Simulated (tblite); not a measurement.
## Run report: C₂H₆OSSi, geometry relaxation (part 1 of 2)

System: C₂H₆OSSi, SMILES CC(=O)S[SiH3].
Method: GFN2-xTB geometry optimisation, gas phase (tblite 0.8.0).

It belongs to a series of runs on one base structure; here: H on C replaced by SSiH3.

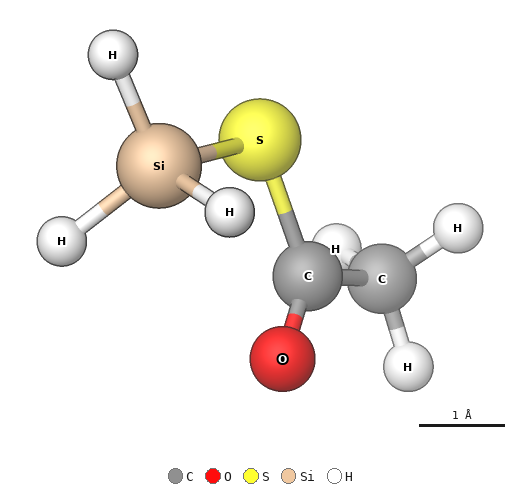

Figure 1. The input geometry (ball-and-stick view, seen at a tilt). Bond lengths as drawn: C–C 1.49 Å, C–H 1.09 to 1.10 Å, C–O 1.21 Å, C–S 1.76 Å, H–Si 1.48 to 1.49 Å and S–Si 2.13 Å.

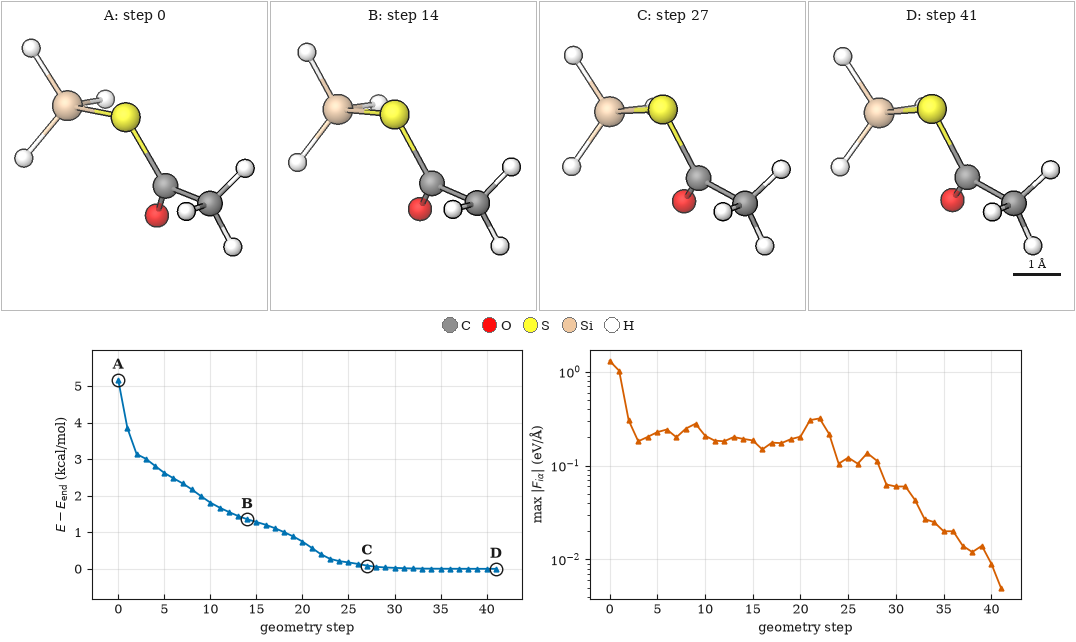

Figure 2. Frames of the relaxation (ball-and-stick view, seen at a tilt) above the curves, on which the letters mark them (steps are counted from 0).

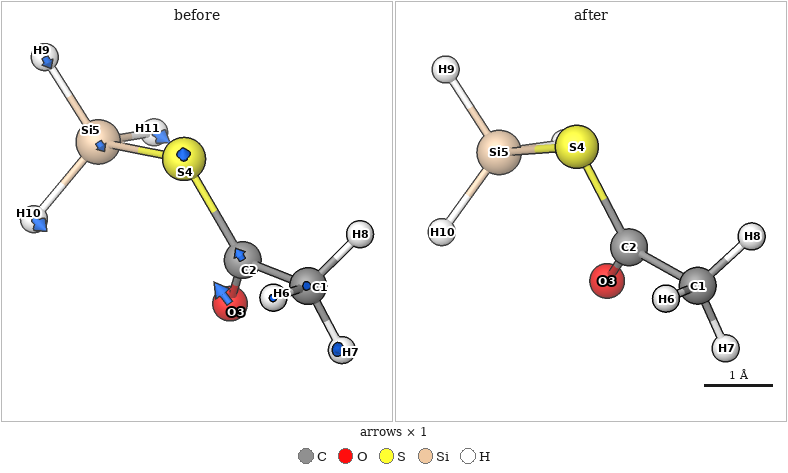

Figure 3. Before (left) and after (right) the relaxation, at one scale (ball-and-stick view, seen at a tilt). The blue arrows give the displacements, at true length. The energy falls by 5.17 kcal/mol in 41 geometry steps. Largest force component: 1.3 eV/Å at the start, 0.005 eV/Å at the end. The largest move after the best rigid fit is that of O3, 0.42 Å. Largest moves by element: O 0.42 Å, H 0.33 Å, S 0.25 Å, C 0.22 Å, Si 0.19 Å. Among the contacts that change: S4–Si5 2.126 → 2.202 Å, Si5–H11 1.493 → 1.450 Å, Si5–H10 1.484 → 1.450 Å, Si5–H9 1.487 → 1.462 Å. Among the angles that change: C2–S4–Si5 103.8° → 88.1°, S4–Si5–H9 108.7° → 99.3°, H10–Si5–H11 111.9° → 120.9°. (Atoms are counted from 1 in the order of the input.)

The input and output of the run follow.

### Input file
```
{"job": {"kind": "relax", "xc": "GFN2-xTB", "basis": "xTB"}, "charge": 0, "multiplicity": 1}
C     -2.106200     0.345800     0.594900
C     -0.731600     0.285100     0.013900
O     -0.413100     0.791600    -1.041200
S      0.409500    -0.594500     1.018000
Si     2.230800    -0.492400    -0.074300
H     -2.107200     0.861700     1.558400
H     -2.758300     0.915500    -0.089600
H     -2.522500    -0.652700     0.711400
H      3.283400    -1.217900     0.685400
H      2.652300     0.923300    -0.220100
H      2.068200    -1.162900    -1.397800
```

The first line tells a small driver script what to run in tblite; the rest is the geometry in Å.

Launch command:
```bash
OMP_NUM_THREADS=1 python <driver script> task.json out
```

### Log
```
step      E/eV     max force
  0    -446.46293    1.704
  1    -446.52042    1.241
  2    -446.55112    0.402
  3    -446.55663    0.242
  4    -446.56505    0.273
  5    -446.57335    0.342
  6    -446.57977    0.358
  7    -446.58585    0.268
  8    -446.59302    0.381
  9    -446.60108    0.421
 10    -446.60857    0.249
 11    -446.61451    0.215
 12    -446.61966    0.234
 13    -446.62441    0.313
 14    -446.62834    0.234
 15    -446.63156    0.191
 16    -446.63483    0.177
 17    -446.63888    0.256
 18    -446.64359    0.274
 19    -446.64869    0.204
 20    -446.65475    0.287
 21    -446.66215    0.357
 22    -446.66977    0.336
 23    -446.67531    0.227
 24    -446.67802    0.111
 25    -446.67950    0.137
 26    -446.68128    0.149
 27    -446.68331    0.147
 28    -446.68476    0.135
 29    -446.68550    0.076
 30    -446.68597    0.065
 31    -446.68637    0.069
 32    -446.68668    0.056
 33    -446.68685    0.040
 34    -446.68693    0.027
 35    -446.68699    0.022
 36    -446.68704    0.023
 37    -446.68706    0.018
 38    -446.68708    0.013
 39    -446.68710    0.015
 40    -446.68712    0.012
 41    -446.68713    0.008
```

### Trajectory as extended XYZ (Å, eV, eV/Å), 42 frames, from step=0 to step=41
```
11
Properties=species:S:1:pos:R:3:forces:R:3 step=0 energy=-446.46293
C    -2.1062    0.3458    0.5949   -0.5470   0.4370  -0.2630
C    -0.7316    0.2851    0.0139    0.0370   0.5810  -0.9420
O    -0.4131    0.7916   -1.0412    0.0550  -0.4700   0.7770
S     0.4095   -0.5945    1.0180   -0.3290  -0.2840   0.6470
Si    2.2308   -0.4924   -0.0743    1.3110   0.1210  -1.0820
H    -2.1072    0.8617    1.5584    0.1250  -0.2480  -0.0770
H    -2.7583    0.9155   -0.0896    0.2730  -0.2230   0.2010
H    -2.5225   -0.6527    0.7114    0.1260   0.0090   0.1360
H     3.2834   -1.2179    0.6854   -0.6180   0.2190  -0.0760
H     2.6523    0.9233   -0.2201   -0.3200  -0.4510   0.0870
H     2.0682   -1.1629   -1.3978   -0.1120   0.3090   0.5940
11
Properties=species:S:1:pos:R:3:forces:R:3 step=1 energy=-446.52042
C    -2.1140    0.3521    0.5911   -0.0670   0.0640  -0.0950
C    -0.7311    0.2933    0.0004   -0.5950  -0.3570   1.0290
O    -0.4123    0.7849   -1.0301    0.5910   0.3810  -0.9970
S     0.4048   -0.5986    1.0272    0.0090  -0.1520   0.2440
Si    2.2495   -0.4907   -0.0897    0.6240   0.0480  -0.5110
H    -2.1054    0.8582    1.5573    0.1100  -0.1820  -0.0480
H    -2.7544    0.9123   -0.0867   -0.0330   0.0110  -0.0450
H    -2.5207   -0.6525    0.7134    0.1400   0.0870   0.0910
H     3.2746   -1.2148    0.6844   -0.4350   0.1280  -0.0110
H     2.6478    0.9169   -0.2189   -0.2250  -0.2070   0.0390
H     2.0666   -1.1585   -1.3894   -0.1200   0.1790   0.3030
11
Properties=species:S:1:pos:R:3:forces:R:3 step=2 energy=-446.55112
C    -2.1199    0.3569    0.5874    0.1440  -0.1830   0.0990
C    -0.7397    0.2931    0.0075    0.1470   0.0790  -0.1490
O    -0.4029    0.7864   -1.0382    0.1430  -0.2200   0.3040
S     0.4020   -0.6033    1.0366    0.1440   0.0160  -0.1200
Si    2.2704   -0.4889   -0.1069   -0.0240   0.0410  -0.0130
H    -2.1027    0.8533    1.5559    0.0690  -0.1010   0.0120
H    -2.7525    0.9106   -0.0856   -0.2480   0.1860  -0.2340
H    -2.5175   -0.6512    0.7159    0.0980   0.0930   0.0610
H     3.2627   -1.2109    0.6835   -0.2090  -0.0010   0.1030
H     2.6416    0.9098   -0.2175   -0.1160   0.0910  -0.0020
H     2.0639   -1.1531   -1.3796   -0.1470  -0.0010  -0.0600
11
Properties=species:S:1:pos:R:3:forces:R:3 step=3 energy=-446.55663
C    -2.1182    0.3547    0.5885    0.0210   0.0370  -0.0820
C    -0.7388    0.2936    0.0072    0.1140  -0.0240   0.0180
O    -0.3999    0.7841   -1.0359    0.1740  -0.1190   0.1180
S     0.4039   -0.6035    1.0356    0.1430   0.0060  -0.0940
Si    2.2716   -0.4882   -0.1083   -0.0620   0.0410  -0.0080
H    -2.1015    0.8516    1.5559    0.0700  -0.0850   0.0260
H    -2.7558    0.9130   -0.0888   -0.0990   0.0540  -0.0740
H    -2.5159   -0.6498    0.7169    0.0680   0.0030   0.0630
H     3.2589   -1.2106    0.6848   -0.1820  -0.0140   0.1120
H     2.6396    0.9105   -0.2175   -0.1060   0.1060  -0.0070
H     2.0617   -1.1527   -1.3797   -0.1410  -0.0040  -0.0720
11
Properties=species:S:1:pos:R:3:forces:R:3 step=4 energy=-446.56505
C    -2.1167    0.3543    0.5864   -0.0680   0.1970  -0.1760
C    -0.7357    0.2933    0.0086    0.0540  -0.1310   0.1840
O    -0.3904    0.7785   -1.0312    0.2030   0.0230  -0.1310
S     0.4098   -0.6040    1.0329    0.0940  -0.0220  -0.0090
Si    2.2734   -0.4861   -0.1120   -0.1210   0.0460  -0.0210
H    -2.0979    0.8466    1.5566    0.0590  -0.0510   0.0010
H    -2.7618    0.9168   -0.0939    0.0780  -0.0880   0.0970
H    -2.5119   -0.6482    0.7202    0.0360  -0.0590   0.0320
H     3.2482   -1.2103    0.6895   -0.1270  -0.0350   0.1230
H     2.6335    0.9136   -0.2175   -0.0840   0.1240  -0.0170
H     2.0548   -1.1518   -1.3808   -0.1230  -0.0050  -0.0830
11
Properties=species:S:1:pos:R:3:forces:R:3 step=5 energy=-446.57335
C    -2.1157    0.3566    0.5818   -0.0620   0.1980  -0.1610
C    -0.7303    0.2913    0.0119    0.0260  -0.1460   0.1740
O    -0.3748    0.7711   -1.0263    0.1730   0.0940  -0.2280
S     0.4184   -0.6054    1.0301   -0.0070  -0.0510   0.1070
Si    2.2740   -0.4824   -0.1179   -0.1510   0.0470  -0.0370
H    -2.0922    0.8394    1.5571    0.0360   0.0090  -0.0310
H    -2.7680    0.9201   -0.0990    0.2110  -0.1750   0.2040
H    -2.5060   -0.6467    0.7247    0.0130  -0.0640  -0.0260
H     3.2320   -1.2105    0.6977   -0.0820  -0.0390   0.1100
H     2.6242    0.9196   -0.2178   -0.0600   0.1240  -0.0280
H     2.0438   -1.1505   -1.3834   -0.0970   0.0020  -0.0840
11
Properties=species:S:1:pos:R:3:forces:R:3 step=6 energy=-446.57977
C    -2.1147    0.3599    0.5766    0.0310   0.0770  -0.0610
C    -0.7244    0.2886    0.0150    0.0350  -0.0910   0.0520
O    -0.3585    0.7648   -1.0232    0.1050   0.0820  -0.1670
S     0.4255   -0.6075    1.0297   -0.1070  -0.0610   0.1810
Si    2.2724   -0.4782   -0.1241   -0.1390   0.0400  -0.0310
H    -2.0866    0.8331    1.5568    0.0180   0.0650  -0.0540
H    -2.7709    0.9211   -0.1012    0.2430  -0.1700   0.2010
H    -2.5001   -0.6456    0.7280    0.0030  -0.0360  -0.0790
H     3.2157   -1.2112    0.7068   -0.0700  -0.0160   0.0650
H     2.6146    0.9270   -0.2185   -0.0480   0.0950  -0.0350
H     2.0322   -1.1493   -1.3871   -0.0720   0.0150  -0.0700
11
Properties=species:S:1:pos:R:3:forces:R:3 step=7 energy=-446.58585
C    -2.1120    0.3626    0.5719    0.1530  -0.0860   0.0630
C    -0.7175    0.2853    0.0170    0.0600  -0.0170  -0.0790
O    -0.3419    0.7595   -1.0215    0.0310   0.0280  -0.0380
S     0.4298   -0.6105    1.0327   -0.1770  -0.0500   0.1950
Si    2.2685   -0.4736   -0.1302   -0.1080   0.0260  -0.0050
H    -2.0810    0.8286    1.5555    0.0110   0.1080  -0.0590
H    -2.7698    0.9196   -0.1005    0.2010  -0.1030   0.1180
H    -2.4945   -0.6448    0.7295    0.0050  -0.0070  -0.1150
H     3.1990   -1.2119    0.7163   -0.0800   0.0250  -0.0020
H     2.6048    0.9356   -0.2199   -0.0460   0.0410  -0.0380
H     2.0201   -1.1478   -1.3918   -0.0490   0.0350  -0.0390
11
Properties=species:S:1:pos:R:3:forces:R:3 step=8 energy=-446.59302
C    -2.1054    0.3638    0.5680    0.2490  -0.2330   0.1690
C    -0.7085    0.2810    0.0178    0.0880   0.0510  -0.1700
O    -0.3228    0.7543   -1.0205   -0.0350  -0.0450   0.1080
S     0.4310   -0.6148    1.0398   -0.2020  -0.0230   0.1510
Si    2.2611   -0.4680   -0.1366   -0.0750   0.0090   0.0340
H    -2.0746    0.8262    1.5528    0.0220   0.1310  -0.0440
H    -2.7643    0.9159   -0.0972    0.1150   0.0040  -0.0170
H    -2.4883   -0.6442    0.7286    0.0160   0.0050  -0.1280
H     3.1789   -1.2122    0.7268   -0.0950   0.0760  -0.0850
H     2.5929    0.9461   -0.2223   -0.0550  -0.0380  -0.0360
H     2.0055   -1.1455   -1.3982   -0.0280   0.0650   0.0160
11
Properties=species:S:1:pos:R:3:forces:R:3 step=9 energy=-446.60108
C    -2.0938    0.3621    0.5659    0.2440  -0.2800   0.1990
C    -0.6970    0.2759    0.0174    0.0950   0.0840  -0.1680
O    -0.3022    0.7490   -1.0197   -0.0680  -0.1050   0.2090
S     0.4280   -0.6200    1.0509   -0.1600   0.0070   0.0620
Si    2.2499   -0.4616   -0.1422   -0.0570  -0.0080   0.0730
H    -2.0670    0.8266    1.5490    0.0520   0.1200  -0.0120
H    -2.7543    0.9106   -0.0925    0.0330   0.1010  -0.1490
H    -2.4813   -0.6443    0.7247    0.0390  -0.0130  -0.1070
H     3.1554   -1.2112    0.7366   -0.0960   0.1190  -0.1600
H     2.5789    0.9573   -0.2258   -0.0710  -0.1230  -0.0290
H     1.9889   -1.1417   -1.4052   -0.0110   0.0970   0.0830
11
Properties=species:S:1:pos:R:3:forces:R:3 step=10 energy=-446.60857
C    -2.0796    0.3573    0.5660    0.1130  -0.1800   0.1270
C    -0.6852    0.2711    0.0166    0.0610   0.0620  -0.0600
O    -0.2841    0.7439   -1.0182   -0.0480  -0.1180   0.2030
S     0.4219   -0.6248    1.0629   -0.0630   0.0220  -0.0240
Si    2.2370   -0.4559   -0.1455   -0.0660  -0.0160   0.0920
H    -2.0591    0.8298    1.5452    0.0840   0.0720   0.0140
H    -2.7421    0.9059   -0.0890    0.0100   0.1350  -0.2090
H    -2.4746   -0.6458    0.7186    0.0620  -0.0490  -0.0590
H     3.1327   -1.2081    0.7426   -0.0650   0.1290  -0.1930
H     2.5648    0.9655   -0.2298   -0.0830  -0.1700  -0.0180
H     1.9736   -1.1363   -1.4104   -0.0050   0.1140   0.1290
11
Properties=species:S:1:pos:R:3:forces:R:3 step=11 energy=-446.61451
C    -2.0678    0.3520    0.5673   -0.0510  -0.0090   0.0080
C    -0.6758    0.2676    0.0168   -0.0030   0.0060   0.0820
O    -0.2710    0.7391   -1.0157    0.0020  -0.0820   0.1100
S     0.4158   -0.6283    1.0721    0.0360   0.0100  -0.0560
Si    2.2254   -0.4519   -0.1462   -0.0940  -0.0130   0.0830
H    -2.0514    0.8340    1.5425    0.0970   0.0100   0.0180
H    -2.7310    0.9037   -0.0888    0.0410   0.1020  -0.1850
H    -2.4685   -0.6486    0.7127    0.0730  -0.0710  -0.0100
H     3.1148   -1.2035    0.7434   -0.0050   0.0990  -0.1690
H     2.5528    0.9685   -0.2333   -0.0840  -0.1540  -0.0090
H     1.9621   -1.1300   -1.4119   -0.0120   0.1050   0.1280
11
Properties=species:S:1:pos:R:3:forces:R:3 step=12 energy=-446.61966
C    -2.0595    0.3479    0.5682   -0.1620   0.1380  -0.0980
C    -0.6684    0.2647    0.0189   -0.0640  -0.0490   0.1820
O    -0.2598    0.7336   -1.0117    0.0460  -0.0290   0.0030
S     0.4116   -0.6311    1.0789    0.0940  -0.0200  -0.0270
Si    2.2141   -0.4488   -0.1454   -0.1220  -0.0030   0.0560
H    -2.0431    0.8374    1.5405    0.0820  -0.0430   0.0070
H    -2.7208    0.9037   -0.0922    0.0820   0.0420  -0.1200
H    -2.4619   -0.6522    0.7078    0.0690  -0.0640   0.0260
H     3.0998   -1.1977    0.7407    0.0750   0.0440  -0.1110
H     2.5410    0.9680   -0.2363   -0.0730  -0.0880  -0.0030
H     1.9523   -1.1226   -1.4105   -0.0280   0.0720   0.0850
11
Properties=species:S:1:pos:R:3:forces:R:3 step=13 energy=-446.62441
C    -2.0542    0.3459    0.5677   -0.1830   0.2020  -0.1530
C    -0.6623    0.2616    0.0232   -0.0920  -0.0750   0.1950
O    -0.2479    0.7268   -1.0062    0.0630   0.0100  -0.0590
S     0.4097   -0.6343    1.0848    0.0870  -0.0530   0.0460
Si    2.2017   -0.4458   -0.1442   -0.1170   0.0040   0.0210
H    -2.0335    0.8392    1.5388    0.0410  -0.0740  -0.0100
H    -2.7105    0.9052   -0.0986    0.1020  -0.0110  -0.0540
H    -2.4540   -0.6563    0.7039    0.0490  -0.0200   0.0420
H     3.0865   -1.1914    0.7365    0.1530  -0.0140  -0.0480
H     2.5280    0.9660   -0.2392   -0.0550   0.0060   0.0030
H     1.9419   -1.1143   -1.4076   -0.0490   0.0240   0.0170
11
Properties=species:S:1:pos:R:3:forces:R:3 step=14 energy=-446.62834
C    -2.0519    0.3465    0.5653   -0.1110   0.1590  -0.1310
C    -0.6579    0.2585    0.0288   -0.0670  -0.0650   0.1220
O    -0.2366    0.7199   -1.0005    0.0480   0.0140  -0.0450
S     0.4098   -0.6381    1.0906    0.0220  -0.0710   0.1210
Si    2.1893   -0.4430   -0.1429   -0.0620   0.0020  -0.0050
H    -2.0245    0.8391    1.5370   -0.0140  -0.0740  -0.0260
H    -2.7011    0.9073   -0.1064    0.0820  -0.0270  -0.0220
H    -2.4460   -0.6594    0.7014    0.0190   0.0410   0.0360
H     3.0773   -1.1863    0.7322    0.1930  -0.0430  -0.0160
H     2.5155    0.9648   -0.2415   -0.0420   0.0810   0.0090
H     1.9315   -1.1067   -1.4050   -0.0670  -0.0180  -0.0430
11
Properties=species:S:1:pos:R:3:forces:R:3 step=15 energy=-446.63156
C    -2.0514    0.3487    0.5618    0.0000   0.0520  -0.0570
C    -0.6552    0.2554    0.0342   -0.0070  -0.0360   0.0190
O    -0.2271    0.7139   -0.9952    0.0230  -0.0090   0.0180
S     0.4101   -0.6422    1.0973   -0.0550  -0.0660   0.1550
Si    2.1785   -0.4408   -0.1418    0.0190  -0.0050  -0.0170
H    -2.0178    0.8376    1.5352   -0.0630  -0.0490  -0.0320
H    -2.6929    0.9093   -0.1139    0.0300  -0.0080  -0.0280
H    -2.4392   -0.6606    0.7002   -0.0160   0.0920   0.0190
H     3.0737   -1.1829    0.7282    0.1860  -0.0380  -0.0230
H     2.5047    0.9653   -0.2432   -0.0380   0.1110   0.0170
H     1.9220   -1.1011   -1.4038   -0.0790  -0.0430  -0.0710
11
Properties=species:S:1:pos:R:3:forces:R:3 step=16 energy=-446.63483
C    -2.0508    0.3517    0.5576    0.1060  -0.0650   0.0290
C    -0.6527    0.2518    0.0397    0.0650  -0.0050  -0.0710
O    -0.2179    0.7080   -0.9897    0.0080  -0.0460   0.0910
S     0.4091   -0.6474    1.1068   -0.1040  -0.0410   0.1370
Si    2.1684   -0.4389   -0.1407    0.0950  -0.0120  -0.0190
H    -2.0127    0.8355    1.5328   -0.1040  -0.0090  -0.0270
H    -2.6844    0.9111   -0.1219   -0.0290   0.0250  -0.0490
H    -2.4332   -0.6601    0.6992   -0.0570   0.1170  -0.0030
H     3.0745   -1.1802    0.7233    0.1490  -0.0130  -0.0510
H     2.4937    0.9677   -0.2444   -0.0440   0.1000   0.0280
H     1.9115   -1.0966   -1.4038   -0.0850  -0.0510  -0.0650
11
Properties=species:S:1:pos:R:3:forces:R:3 step=17 energy=-446.63888
C    -2.0485    0.3548    0.5524    0.1760  -0.1560   0.1000
C    -0.6486    0.2465    0.0466    0.1300   0.0190  -0.1260
O    -0.2063    0.7003   -0.9821    0.0160  -0.0820   0.1460
S     0.4057   -0.6547    1.1214   -0.1030  -0.0030   0.0650
Si    2.1572   -0.4370   -0.1393    0.1500  -0.0170  -0.0170
H    -2.0084    0.8330    1.5293   -0.1380   0.0460  -0.0110
H    -2.6735    0.9135   -0.1325   -0.0740   0.0490  -0.0590
H    -2.4271   -0.6575    0.6977   -0.1090   0.1080  -0.0270
H     3.0791   -1.1769    0.7158    0.0920   0.0240  -0.0880
H     2.4790    0.9724   -0.2453   -0.0560   0.0580   0.0450
H     1.8968   -1.0918   -1.4050   -0.0840  -0.0470  -0.0270
11
Properties=species:S:1:pos:R:3:forces:R:3 step=18 energy=-446.64359
C    -2.0437    0.3574    0.5469    0.1720  -0.1740   0.1230
C    -0.6421    0.2396    0.0545    0.1550   0.0240  -0.1140
O    -0.1917    0.6907   -0.9724    0.0550  -0.0990   0.1460
S     0.4000   -0.6636    1.1400   -0.0370   0.0360  -0.0430
Si    2.1463   -0.4350   -0.1379    0.1580  -0.0160  -0.0170
H    -2.0062    0.8311    1.5249   -0.1560   0.1020   0.0060
H    -2.6606    0.9164   -0.1452   -0.0750   0.0430  -0.0330
H    -2.4223   -0.6530    0.6955   -0.1610   0.0620  -0.0490
H     3.0872   -1.1727    0.7047    0.0310   0.0570  -0.1180
H     2.4606    0.9789   -0.2455   -0.0680  -0.0030   0.0640
H     1.8779   -1.0870   -1.4066   -0.0740  -0.0330   0.0340
```

The GFN2-xTB geometry optimisation behind this (11 atoms in its input) took 0.15 s on one thread of Intel Xeon 6975P-C, with a peak memory of 0.18 GiB. The host was shared with other jobs.
